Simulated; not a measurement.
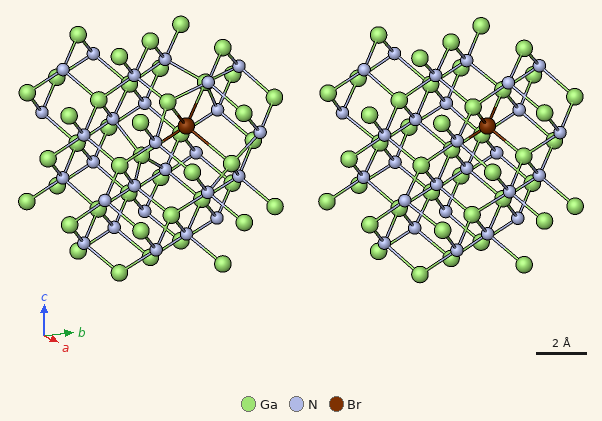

Two geometries of a defect cell of composition Ga$_{32}$N$_{31}$Br (cell charge +1), drawn at one scale. One is the start of a relaxation, the other its converged end. A ball-and-stick model of the atoms within 5.8 Å of the atom that moves most (axes of the cell of the calculation (origin shifted)), seen slightly off an axis.

All numbers below come from an electronic-structure code, DFT, PBEsol, PAW, plane waves. Set-up: plane-wave cutoff 420 eV; k-point mesh 1 × 1 × 1; mesh shifted by (0.25, 0.25, 0.25); collinear spin; atoms relaxed in a fixed cell; force threshold 0.03 eV/Å; at most 80 steps.

Which of the two is the end point?

Answer. The left one is the relaxed one. The atoms of the start lie slightly off their symmetric places, so part of the fall in energy undoes that. Over 4 geometry steps the energy falls by 9.801 eV per cell of the calculation. The largest force component goes from 7.9 to 0.024 eV/Å. The largest moves, 0.48 Å, are those of Ga atoms. Largest moves by element: Ga 0.48 Å, N 0.09 Å, Br 0.01 Å. The cell stays as it was. Some distances before and after: Br–Ga 1.944 → 2.428 Å, Br–Ga 1.997 → 2.430 Å, Ga–N 2.024 → 1.891 Å, Ga–N 1.974 → 1.891 Å. Bond angles that change, for instance: Ga–N–Ga 111.8° → 95.7°, Ga–N–Ga 110.8° → 95.8°, N–Ga–Br 111.0° → 96.4°. The run took 7.5 s on 1 × NVIDIA GB300 Max-Q with 8 threads of Arm Neoverse-V2, peak memory 2 GiB.

Limits of the set-up: the cell is charged, on a uniform background, and energies carry no finite-size correction.
